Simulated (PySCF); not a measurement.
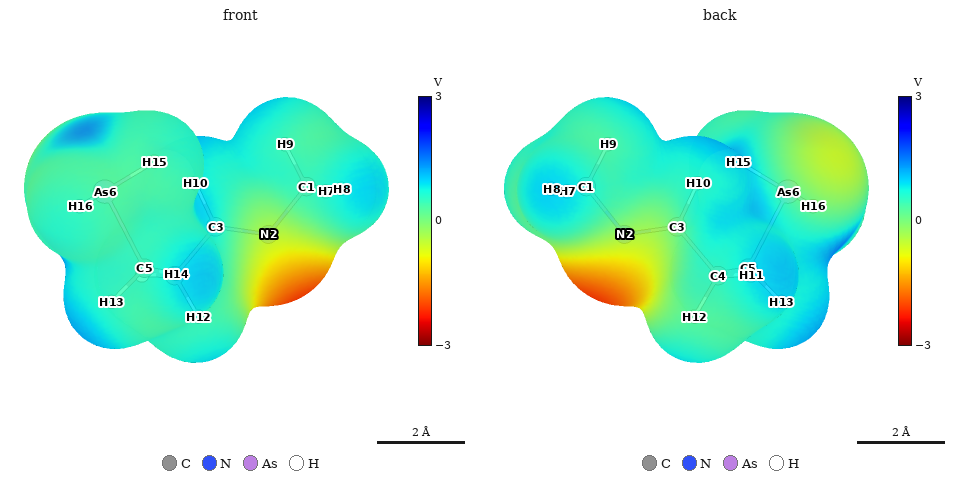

Figure 1: C₄H₁₀AsN. The electrostatic potential painted on the density surface at 0.004 e/bohr³, seen from the front and from behind; red is negative and blue positive.

Geometry: GFN2-xTB.

Theory: CAM-B3LYP/def2-SVPD, SCF density, gas phase in PySCF 2.14.0.

```xyz
16

C     2.7617    0.5322    0.4243
N     1.7083   -0.4239    0.5385
C     0.6356   -0.2831   -0.0859
C    -0.4893   -1.2502    0.0194
C    -1.7624   -0.5491    0.4960
As   -2.2501    1.0114   -0.6454
H     3.6427    0.0248    0.0297
H     3.0054    0.8905    1.4250
H     2.5109    1.3855   -0.2219
H     0.4352    0.5830   -0.7557
H    -0.6678   -1.6737   -0.9759
H    -0.2101   -2.0589    0.6976
H    -2.5934   -1.2604    0.4576
H    -1.6449   -0.2315    1.5341
H    -1.5657    2.0404    0.2105
H    -3.5236    1.2720    0.1080
```

Describe the electrostatic potential map.

Answer. The most negative region (about −2.0 V) lies over N2, the most positive (about +1.4 V) over As6. N2 is a likely acceptor of a hydrogen bond.

How polar is the molecule by this calculation?

Answer. Its dipole moment is 0.61 D.

Time and hardware: the TDDFT CAM-B3LYP/def2-SVPD run behind this (16 atoms in its input) took 1.8 min of wall time on one thread of Arm Neoverse N1, with a peak memory of 1 GiB. The host was shared, so the time is rough.
